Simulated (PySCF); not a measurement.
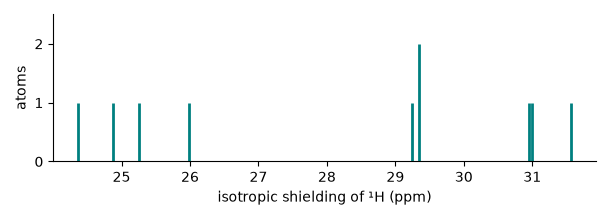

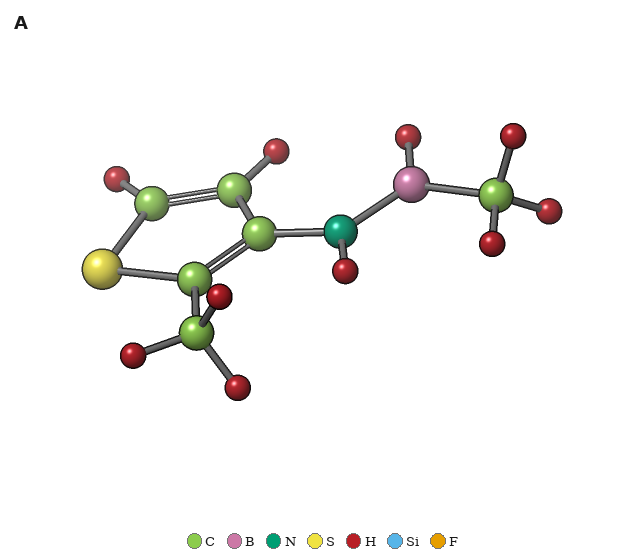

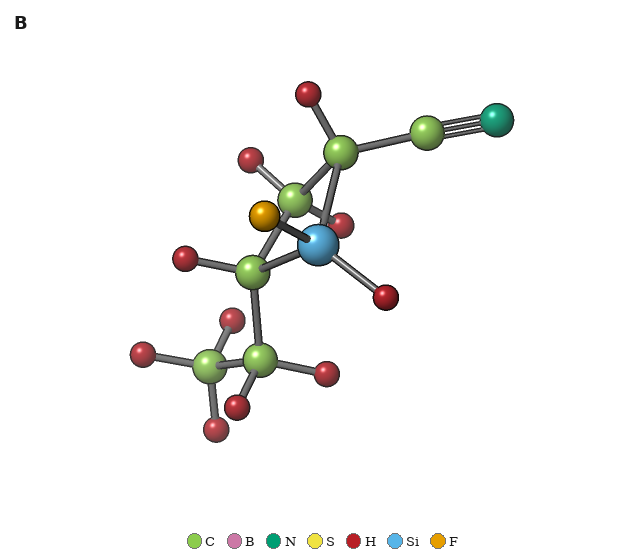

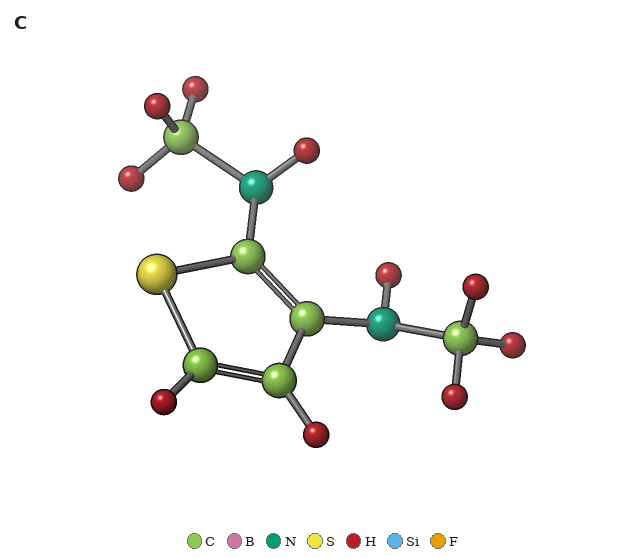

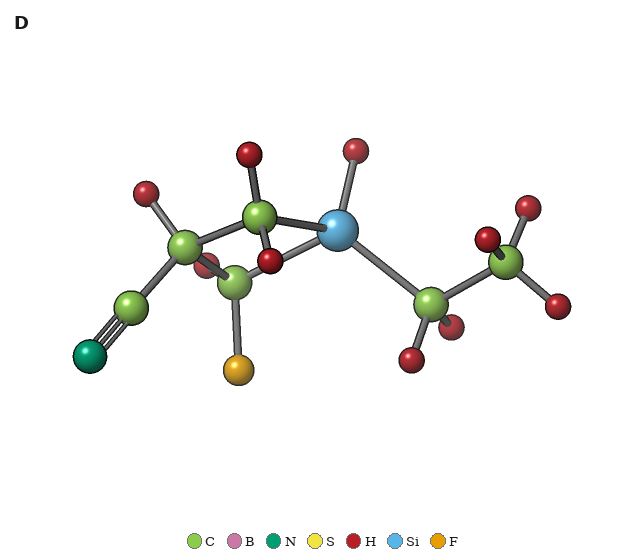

The sticks are computed shieldings of one of the molecules, for one fixed geometry (GFN2-xTB) with near-equal lines merged to their mean. Low shielding means a high chemical shift. Method: GIAO PBE0/pcSseg-1 NMR shielding, non-relativistic, gas phase (PySCF 2.14.0).

Match the spectrum to a structure.

Answer. A, `CBNc1ccsc1C`. Its 10 H atoms give lines at 24.36, 24.88, 25.25, 25.99, 29.24, 29.35 (2 atoms), 30.95, 31.00, 31.57 ppm.

The geometry is semi-empirical. Around B, Si such bond lengths and angles can be off by a tenth of an ångström or more and by several degrees, and values that hang on the shape move with them.

Timing: 4 timed runs behind this (PBE0/pcSseg-1 NMR shielding; inputs of 19 atoms) needed 32 to 39 s of wall time each, on one thread of Arm Neoverse V1 or Arm Neoverse V2. The hosts were shared, so the times are rough.
